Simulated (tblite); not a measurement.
## Geometry relaxation of C2H8ClFSi2 (part 1 of 2)

C2H8ClFSi2, computed with GFN2-xTB geometry optimisation, gas phase (tblite 0.8.0).

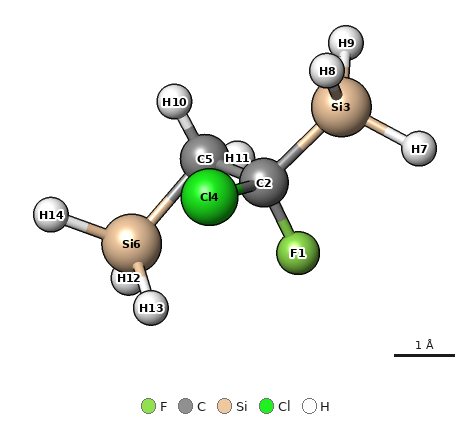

**Figure 1.** The structure as given in the input (ball-and-stick view, seen at a tilt; atoms are numbered from 1 in the order of the input). Bond lengths as drawn: C–C 1.52 Å, C–Cl 1.80 Å, C–F 1.37 Å, C–H 1.10 to 1.12 Å, C–Si 1.84 to 1.87 Å and H–Si 1.46 to 1.49 Å.

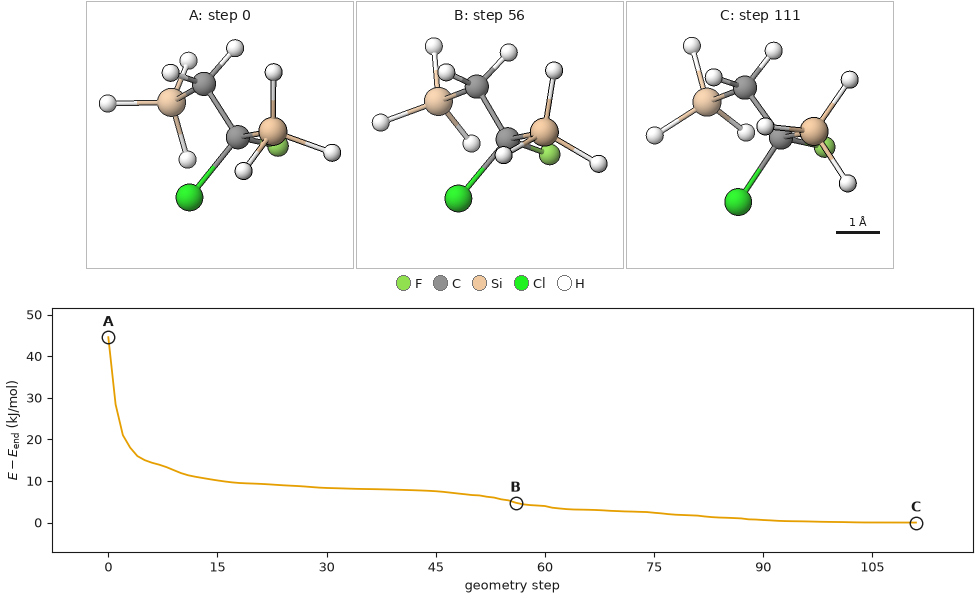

**Figure 2.** Frames of the relaxation (ball-and-stick view, seen at a tilt) above the curves, on which the letters mark them (steps are counted from 0).

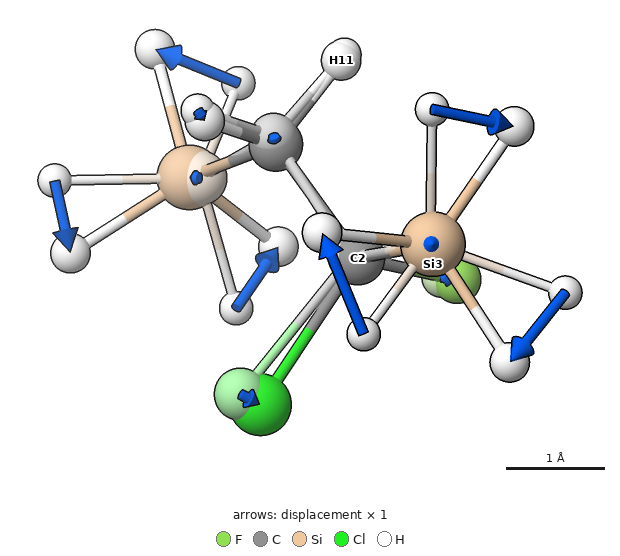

**Figure 3.** Start (faint) and end (solid) with the displacements as blue arrows, at true length (ball-and-stick view, seen at a tilt). The two geometries are laid on each other by the best rigid fit. After 111 geometry steps the energy has fallen by 44.6 kJ/mol. Largest force component: 2.9 eV/Å at the start, 0.004 eV/Å at the end. The largest move after the best rigid fit is that of H8, 1.12 Å. Largest moves by element: H 1.12 Å, Cl 0.25 Å, F 0.17 Å, Si 0.13 Å, C 0.12 Å. Among the contacts that change: C2–Si3 1.836 → 1.932 Å, C5–Si6 1.874 → 1.915 Å, Si3–H8 1.494 → 1.459 Å, C5–H11 1.117 → 1.092 Å. Among the angles that change: C2–C5–Si6 104.8° → 113.3°, C2–Si3–H9 114.0° → 106.7°, H7–Si3–H8 106.2° → 113.1°. (Atoms are counted from 1 in the order of the input.)

The input that produced these results follows, with the program's output.

**Input file**
```
{"job": {"kind": "relax", "xc": "GFN2-xTB", "basis": "xTB"}, "charge": 0, "multiplicity": 1}
F     -0.346700    -0.349000    -1.287500
C     -0.486400     0.239400    -0.062800
Si    -2.236700     0.169100     0.485600
Cl    -0.027800     1.976700    -0.156800
C      0.481600    -0.470200     0.875900
Si     2.172200    -0.196600     0.115300
H     -3.061500    -0.177700    -0.685000
H     -2.668200     1.534700     0.909600
H     -2.488500    -0.800400     1.578800
H      0.432600    -0.073200     1.904000
H      0.283100    -1.567900     0.817700
H      2.837100    -1.470600    -0.152000
H      2.110700     0.561200    -1.126100
H      2.997800     0.624000     1.041000
```

The first line tells a small driver script what to run in tblite; the rest is the geometry in Å.

Launched with:
```bash
OMP_NUM_THREADS=1 python <driver script> task.json out
```

**Output**
```
step      E/eV     max force
  0    -573.74869    3.009
  1    -573.91617    1.197
  2    -573.99277    0.590
  3    -574.02388    0.415
  4    -574.04499    0.294
  5    -574.05507    0.215
  6    -574.06160    0.219
  7    -574.06645    0.192
  8    -574.07254    0.215
  9    -574.08006    0.222
 10    -574.08743    0.211
 11    -574.09292    0.156
 12    -574.09661    0.151
 13    -574.09972    0.164
 14    -574.10279    0.161
 15    -574.10566    0.144
 16    -574.10825    0.114
 17    -574.11047    0.104
 18    -574.11202    0.089
 19    -574.11291    0.069
 20    -574.11355    0.087
 21    -574.11430    0.077
 22    -574.11532    0.116
 23    -574.11655    0.135
 24    -574.11772    0.098
 25    -574.11868    0.102
 26    -574.11959    0.091
 27    -574.12075    0.152
 28    -574.12223    0.173
 29    -574.12357    0.121
 30    -574.12440    0.074
 31    -574.12492    0.064
 32    -574.12544    0.090
 33    -574.12604    0.094
 34    -574.12658    0.065
 35    -574.12696    0.048
 36    -574.12723    0.048
 37    -574.12756    0.063
 38    -574.12798    0.069
 39    -574.12845    0.065
 40    -574.12895    0.062
 41    -574.12948    0.075
 42    -574.13006    0.081
 43    -574.13071    0.074
 44    -574.13147    0.085
 45    -574.13251    0.100
 46    -574.13402    0.124
 47    -574.13604    0.161
 48    -574.13811    0.155
 49    -574.14003    0.112
 50    -574.14210    0.130
 51    -574.14300    0.192
 52    -574.14621    0.181
 53    -574.14830    0.153
 54    -574.15272    0.205
 55    -574.15530    0.257
 56    -574.16125    0.263
 57    -574.16516    0.147
 58    -574.16713    0.158
 59    -574.16820    0.140
 60    -574.16940    0.107
 61    -574.17356    0.167
 62    -574.17549    0.072
 63    -574.17716    0.053
 64    -574.17808    0.054
 65    -574.17840    0.050
 66    -574.17877    0.045
 67    -574.17931    0.057
 68    -574.18019    0.073
 69    -574.18136    0.084
 70    -574.18206    0.063
 71    -574.18287    0.077
 72    -574.18327    0.058
 73    -574.18389    0.068
 74    -574.18439    0.067
 75    -574.18616    0.115
 76    -574.18767    0.130
 77    -574.18968    0.107
 78    -574.19108    0.083
 79    -574.19180    0.074
 80    -574.19256    0.077
 81    -574.19332    0.088
 82    -574.19548    0.065
 83    -574.19712    0.069
 84    -574.19813    0.077
 85    -574.19866    0.082
 86    -574.19943    0.119
 87    -574.20030    0.099
 88    -574.20259    0.065
 89    -574.20309    0.069
 90    -574.20429    0.082
 91    -574.20517    0.071
 92    -574.20629    0.073
 93    -574.20693    0.050
 94    -574.20726    0.038
 95    -574.20748    0.041
 96    -574.20779    0.040
 97    -574.20823    0.052
 98    -574.20868    0.047
 99    -574.20896    0.036
100    -574.20920    0.039
101    -574.20942    0.040
102    -574.20983    0.056
103    -574.21017    0.050
104    -574.21039    0.027
105    -574.21044    0.013
106    -574.21046    0.011
107    -574.21048    0.010
108    -574.21052    0.014
109    -574.21056    0.018
110    -574.21060    0.013
111    -574.21061    0.006
```

**Trajectory as extended XYZ (Å, eV, eV/Å), 34 of the 112 frames kept, from step=0 to step=111**
```
14
Properties=species:S:1:pos:R:3:forces:R:3 step=0 energy=-573.74869
F    -0.3467   -0.3490   -1.2875    0.0890   0.2030  -0.4580
C    -0.4864    0.2394   -0.0628    1.3420  -0.3400   0.6920
Si   -2.2367    0.1691    0.4856   -2.9110   0.3930   0.6520
Cl   -0.0278    1.9767   -0.1568    0.0680  -0.0490  -0.2160
C     0.4816   -0.4702    0.8759   -0.0500  -0.3370  -0.1810
Si    2.1722   -0.1966    0.1153    1.5980   0.4980  -0.0110
H    -3.0615   -0.1777   -0.6850    0.1800  -0.0660   0.1450
H    -2.6682    1.5347    0.9096    0.2250  -0.5280  -0.0120
H    -2.4885   -0.8004    1.5788    0.2490   0.2050  -0.3000
H     0.4326   -0.0732    1.9040   -0.2910  -0.4170  -0.5360
H     0.2831   -1.5679    0.8177   -0.2470   0.8720   0.4310
H     2.8371   -1.4706   -0.1520   -0.0560  -0.0630   0.0580
H     2.1107    0.5612   -1.1261    0.0340  -0.1210  -0.1240
H     2.9978    0.6240    1.0410   -0.2300  -0.2500  -0.1400
14
Properties=species:S:1:pos:R:3:forces:R:3 step=3 energy=-574.02388
F    -0.3433   -0.3299   -1.2994   -0.1240   0.2640   0.1820
C    -0.4744    0.2239   -0.0313   -0.3310  -0.0020  -0.0460
Si   -2.3364    0.1836    0.5035    0.1730  -0.0890  -0.1240
Cl   -0.0233    1.9694   -0.1686   -0.0380  -0.1450  -0.0490
C     0.5096   -0.4748    0.8623    0.1920   0.1260  -0.1790
Si    2.2397   -0.1795    0.1117    0.1020  -0.0560  -0.1480
H    -3.0617   -0.1858   -0.6883   -0.2010  -0.1470  -0.2360
H    -2.6637    1.5238    0.9170   -0.1350   0.2960   0.2260
H    -2.4783   -0.7955    1.5700   -0.0050  -0.0930   0.0890
H     0.4156   -0.0960    1.8782   -0.0420  -0.0850  -0.0380
H     0.2657   -1.5355    0.8423   -0.0850  -0.0150   0.1550
H     2.8380   -1.4783   -0.1488    0.1190  -0.1600   0.0270
H     2.1156    0.5543   -1.1362    0.1310  -0.0620  -0.1470
H     2.9963    0.6197    1.0453    0.2450   0.1690   0.2890
14
Properties=species:S:1:pos:R:3:forces:R:3 step=7 energy=-574.06645
F    -0.3662   -0.2993   -1.2956   -0.1390  -0.0060  -0.1320
C    -0.4930    0.2260   -0.0257    0.0490   0.0430  -0.0100
Si   -2.3527    0.1855    0.4956   -0.1470   0.0330   0.0280
Cl   -0.0304    1.9579   -0.1753   -0.0340   0.1180   0.0200
C     0.5213   -0.4681    0.8453   -0.0090  -0.0130   0.0120
Si    2.2715   -0.1775    0.1048    0.0000  -0.0070   0.0780
H    -3.0838   -0.2044   -0.7096    0.0070   0.0010   0.1040
H    -2.6786    1.5407    0.9442   -0.0440  -0.1570   0.0280
H    -2.4776   -0.8026    1.5742   -0.0170   0.0600  -0.0920
H     0.4139   -0.1062    1.8661    0.0770   0.0810  -0.0040
H     0.2577   -1.5272    0.8623    0.0430  -0.0150  -0.0480
H     2.8558   -1.4981   -0.1424    0.0530   0.0540   0.0710
H     2.1397    0.5423   -1.1589    0.1590  -0.1020   0.0060
H     3.0217    0.6306    1.0729    0.0010  -0.0890  -0.0610
14
Properties=species:S:1:pos:R:3:forces:R:3 step=10 energy=-574.08743
F    -0.4194   -0.2758   -1.3153    0.0630   0.0380   0.0910
C    -0.5019    0.2412   -0.0312   -0.1280  -0.0880  -0.0110
Si   -2.3697    0.1912    0.4890   -0.0430  -0.0620   0.0680
Cl   -0.0463    1.9739   -0.1740    0.0410   0.0470   0.0010
C     0.5167   -0.4642    0.8352    0.1640   0.0800  -0.1050
Si    2.2851   -0.1814    0.1155    0.0130  -0.0540  -0.0780
H    -3.1045   -0.2200   -0.7071    0.0290   0.0520   0.0990
H    -2.7050    1.5260    0.9748   -0.0560  -0.0550  -0.0060
H    -2.4842   -0.7998    1.5622   -0.0180  -0.0010  -0.0400
H     0.4345   -0.0917    1.8580   -0.0320   0.0280  -0.1150
H     0.2655   -1.5278    0.8633   -0.0220   0.0980  -0.0720
H     2.8851   -1.5036   -0.1205   -0.0170   0.1150   0.1130
H     2.1973    0.5097   -1.1761    0.0770  -0.1000   0.1540
H     3.0461    0.6217    1.0840   -0.0720  -0.0990  -0.0970
14
Properties=species:S:1:pos:R:3:forces:R:3 step=13 energy=-574.09972
F    -0.4442   -0.2588   -1.3194    0.0790  -0.0080   0.0130
C    -0.5150    0.2447   -0.0343    0.0450   0.0780   0.0110
Si   -2.3831    0.1897    0.4931    0.0970  -0.0090   0.0440
Cl   -0.0527    1.9870   -0.1728   -0.0110  -0.0520   0.0000
C     0.5243   -0.4539    0.8179   -0.0870   0.0320  -0.0390
Si    2.2943   -0.1888    0.1159   -0.0230  -0.0180   0.0000
H    -3.1150   -0.2235   -0.6958   -0.0320   0.0290  -0.0170
H    -2.7282    1.5113    0.9929   -0.0600   0.0430   0.0070
H    -2.4908   -0.8018    1.5537   -0.0230  -0.1300   0.0980
H     0.4441   -0.0788    1.8391   -0.0230   0.0340  -0.0700
H     0.2689   -1.5158    0.8545   -0.0090   0.0560  -0.0720
H     2.9027   -1.4984   -0.0938    0.0420  -0.1080   0.0790
H     2.2409    0.4810   -1.1735    0.0110   0.0450  -0.0720
H     3.0530    0.6055    1.0805   -0.0070   0.0080   0.0180
14
Properties=species:S:1:pos:R:3:forces:R:3 step=17 energy=-574.11047
F    -0.4503   -0.2439   -1.3245   -0.0010   0.0210  -0.0710
C    -0.5210    0.2634   -0.0403   -0.0040  -0.0250  -0.0620
Si   -2.3833    0.1831    0.5103   -0.0620  -0.0310   0.0310
Cl   -0.0603    1.9953   -0.1728   -0.0020   0.0980  -0.0340
C     0.5211   -0.4372    0.7950    0.0540  -0.0170   0.0390
Si    2.3016   -0.2013    0.1118    0.0690   0.0000  -0.0430
H    -3.1281   -0.2172   -0.6821    0.0360   0.0360   0.0570
H    -2.7625    1.5015    1.0103    0.0210  -0.0540  -0.0040
H    -2.5003   -0.8294    1.5627    0.0420   0.0100  -0.0300
H     0.4474   -0.0566    1.8108   -0.0120   0.0090   0.0840
H     0.2664   -1.4961    0.8279   -0.0590  -0.0470  -0.0160
H     2.9263   -1.5159   -0.0468   -0.0450  -0.0310   0.0520
H     2.2856    0.4617   -1.1853   -0.0170  -0.0010  -0.0230
H     3.0566    0.5921    1.0809   -0.0190   0.0340   0.0200
14
Properties=species:S:1:pos:R:3:forces:R:3 step=20 energy=-574.11355
F    -0.4495   -0.2381   -1.3326   -0.0080   0.0440   0.0080
C    -0.5206    0.2669   -0.0467    0.0040  -0.0050   0.0090
Si   -2.3858    0.1786    0.5180    0.0830   0.0000  -0.0270
Cl   -0.0628    2.0053   -0.1769   -0.0230   0.0000  -0.0280
C     0.5232   -0.4347    0.7927   -0.0030   0.0080  -0.0220
Si    2.3092   -0.2040    0.1074   -0.0210   0.0040   0.0210
H    -3.1284   -0.2115   -0.6742   -0.0130  -0.0020  -0.0070
H    -2.7688    1.4947    1.0142    0.0180  -0.0140   0.0280
H    -2.4976   -0.8380    1.5641    0.0460  -0.0070  -0.0070
H     0.4462   -0.0514    1.8107    0.0010  -0.0460  -0.0220
H     0.2594   -1.4941    0.8192   -0.0100   0.0280   0.0150
H     2.9269   -1.5260   -0.0290   -0.0460   0.0040   0.0290
H     2.2931    0.4585   -1.1922   -0.0080  -0.0360   0.0170
H     3.0548    0.5933    1.0832   -0.0190   0.0200  -0.0120
14
Properties=species:S:1:pos:R:3:forces:R:3 step=24 energy=-574.11772
F    -0.4541   -0.2133   -1.3461    0.0300  -0.0350  -0.0080
C    -0.5176    0.2770   -0.0564    0.0150   0.0970  -0.0030
Si   -2.3690    0.1715    0.5218   -0.0950   0.0150   0.0060
Cl   -0.0763    2.0227   -0.1924    0.0090  -0.0450   0.0240
C     0.5244   -0.4278    0.7807   -0.0500   0.0010  -0.0050
Si    2.3132   -0.2082    0.1094   -0.0360  -0.0030   0.0380
H    -3.1332   -0.2037   -0.6615    0.0070  -0.0190  -0.0200
H    -2.7725    1.4751    1.0334    0.0430   0.0060   0.0390
H    -2.4751   -0.8530    1.5609    0.0620  -0.0130  -0.0130
H     0.4465   -0.0560    1.8024   -0.0070   0.0190  -0.0210
H     0.2460   -1.4830    0.8082    0.0260  -0.0160  -0.0280
H     2.9131   -1.5402    0.0129   -0.0040  -0.0070   0.0040
H     2.3074    0.4361   -1.1978   -0.0040  -0.0310  -0.0060
H     3.0465    0.6022    1.0823    0.0030   0.0300  -0.0080
14
Properties=species:S:1:pos:R:3:forces:R:3 step=27 energy=-574.12075
F    -0.4524   -0.2006   -1.3548    0.0110  -0.0120   0.0160
C    -0.5167    0.2945   -0.0631   -0.0930  -0.1170  -0.0270
Si   -2.3679    0.1689    0.5234   -0.0150  -0.0070  -0.0030
Cl   -0.0831    2.0291   -0.1995    0.0640   0.0740   0.0290
C     0.5183   -0.4224    0.7718    0.0060   0.0140   0.0200
Si    2.3100   -0.2112    0.1165    0.0250  -0.0020  -0.0280
H    -3.1361   -0.2021   -0.6577   -0.0040  -0.0170  -0.0230
H    -2.7669    1.4643    1.0539    0.0190   0.0370   0.0440
H    -2.4479   -0.8651    1.5561    0.0440  -0.0080  -0.0240
H     0.4447   -0.0575    1.7943   -0.0390   0.0500   0.0420
H     0.2403   -1.4774    0.7967   -0.0130  -0.0100  -0.0540
H     2.9012   -1.5497    0.0415    0.0050   0.0200   0.0080
H     2.3151    0.4148   -1.2011   -0.0040  -0.0360   0.0140
H     3.0406    0.6140    1.0799   -0.0060   0.0150  -0.0130
14
Properties=species:S:1:pos:R:3:forces:R:3 step=30 energy=-574.12440
F    -0.4489   -0.1862   -1.3654   -0.0340  -0.0010   0.0020
C    -0.5246    0.3053   -0.0750    0.0320  -0.0430   0.0120
Si   -2.3709    0.1658    0.5255    0.0690   0.0210  -0.0170
Cl   -0.0835    2.0455   -0.2039    0.0220  -0.0190   0.0300
C     0.5089   -0.4134    0.7626    0.0150  -0.0010   0.0200
Si    2.3079   -0.2151    0.1240   -0.0020   0.0090  -0.0100
H    -3.1409   -0.2026   -0.6557   -0.0230   0.0010   0.0040
H    -2.7559    1.4536    1.0887    0.0000  -0.0020   0.0120
H    -2.4039   -0.8833    1.5456   -0.0070  -0.0100  -0.0230
H     0.4357   -0.0520    1.7874   -0.0700   0.0080   0.0070
H     0.2315   -1.4699    0.7730   -0.0200   0.0290  -0.0020
H     2.8868   -1.5600    0.0822    0.0290   0.0170   0.0140
H     2.3257    0.3798   -1.2049   -0.0020  -0.0100  -0.0340
H     3.0314    0.6322    1.0739   -0.0080   0.0000  -0.0140
14
Properties=species:S:1:pos:R:3:forces:R:3 step=34 energy=-574.12658
F    -0.4541   -0.1800   -1.3712    0.0180  -0.0030  -0.0050
C    -0.5219    0.3073   -0.0800   -0.0090   0.0630  -0.0110
Si   -2.3620    0.1674    0.5239   -0.0430  -0.0150   0.0160
Cl   -0.0783    2.0489   -0.1989    0.0210  -0.0150  -0.0010
C     0.5069   -0.4089    0.7611   -0.0170  -0.0110  -0.0150
Si    2.3067   -0.2157    0.1249    0.0020   0.0030  -0.0030
H    -3.1469   -0.2010   -0.6503    0.0130   0.0280   0.0320
H    -2.7502    1.4457    1.1090    0.0140  -0.0190  -0.0090
H    -2.3835   -0.8944    1.5331   -0.0160   0.0040  -0.0270
H     0.4154   -0.0468    1.7849   -0.0050  -0.0210  -0.0100
H     0.2229   -1.4623    0.7611    0.0060  -0.0360   0.0400
H     2.8874   -1.5604    0.1076    0.0260   0.0150   0.0070
H     2.3317    0.3579   -1.2146   -0.0120  -0.0160  -0.0080
H     3.0253    0.6419    1.0672    0.0020   0.0220  -0.0050
14
Properties=species:S:1:pos:R:3:forces:R:3 step=37 energy=-574.12756
F    -0.4530   -0.1772   -1.3743    0.0080   0.0260  -0.0010
C    -0.5217    0.3140   -0.0832   -0.0220  -0.0590  -0.0030
Si   -2.3613    0.1673    0.5242    0.0240   0.0040   0.0030
Cl   -0.0719    2.0487   -0.1968    0.0270   0.0350  -0.0160
C     0.5029   -0.4087    0.7592   -0.0090  -0.0130  -0.0010
Si    2.3048   -0.2149    0.1260   -0.0110   0.0010   0.0050
H    -3.1487   -0.1967   -0.6456   -0.0220   0.0190  -0.0200
H    -2.7432    1.4406    1.1187   -0.0050   0.0180   0.0070
H    -2.3732   -0.9002    1.5235   -0.0240  -0.0310   0.0120
H     0.4038   -0.0483    1.7829    0.0270  -0.0120  -0.0010
H     0.2192   -1.4629    0.7606    0.0020  -0.0080   0.0110
H     2.8897   -1.5582    0.1203    0.0230   0.0160   0.0100
H     2.3303    0.3446   -1.2202   -0.0130  -0.0160   0.0060
H     3.0214    0.6515    1.0625   -0.0070   0.0190  -0.0130
14
Properties=species:S:1:pos:R:3:forces:R:3 step=40 energy=-574.12895
F    -0.4510   -0.1676   -1.3803   -0.0150   0.0090  -0.0210
C    -0.5237    0.3163   -0.0889    0.0590  -0.0130   0.0160
Si   -2.3578    0.1667    0.5267   -0.0090   0.0100  -0.0130
Cl   -0.0576    2.0537   -0.1967   -0.0180  -0.0460   0.0020
C     0.4963   -0.4113    0.7551    0.0340  -0.0160   0.0240
Si    2.3009   -0.2142    0.1279   -0.0030  -0.0040   0.0140
H    -3.1556   -0.1844   -0.6394   -0.0270   0.0160  -0.0350
H    -2.7362    1.4348    1.1332   -0.0020   0.0250   0.0200
H    -2.3668   -0.9148    1.5110   -0.0210  -0.0200   0.0160
H     0.3933   -0.0523    1.7786    0.0410   0.0140   0.0140
H     0.2143   -1.4662    0.7631   -0.0060   0.0080  -0.0380
H     2.9009   -1.5508    0.1430    0.0110   0.0080   0.0150
H     2.3278    0.3212   -1.2279   -0.0170  -0.0080   0.0050
H     3.0146    0.6684    1.0524   -0.0260   0.0180  -0.0190
14
Properties=species:S:1:pos:R:3:forces:R:3 step=44 energy=-574.13147
F    -0.4475   -0.1576   -1.3889   -0.0020  -0.0450   0.0510
C    -0.5163    0.3122   -0.0909   -0.0650   0.0100   0.0130
Si   -2.3561    0.1685    0.5267   -0.0080  -0.0050  -0.0050
Cl   -0.0355    2.0443   -0.1926   -0.0280  -0.0070   0.0280
C     0.4952   -0.4224    0.7576   -0.0050   0.0170  -0.0240
Si    2.2951   -0.2128    0.1315    0.0460  -0.0090  -0.0270
H    -3.1703   -0.1576   -0.6401    0.0280   0.0340   0.0170
H    -2.7223    1.4355    1.1525    0.0250  -0.0490  -0.0070
H    -2.3720   -0.9358    1.4942   -0.0150   0.0680  -0.0490
H     0.3898   -0.0580    1.7795    0.0320  -0.0190   0.0000
H     0.2080   -1.4752    0.7623    0.0130  -0.0060  -0.0220
H     2.9252   -1.5331    0.1712    0.0080  -0.0270   0.0260
H     2.3095    0.2900   -1.2364   -0.0110  -0.0030  -0.0060
H     2.9965    0.7015    1.0311   -0.0180   0.0410   0.0060
```

Time and hardware: the GFN2-xTB geometry optimisation behind this (14 atoms in its input) took 1.3 s of wall time on one thread of Arm Neoverse N1, with a peak memory of 0.18 GiB. The host was shared with other jobs, which can slow a run.
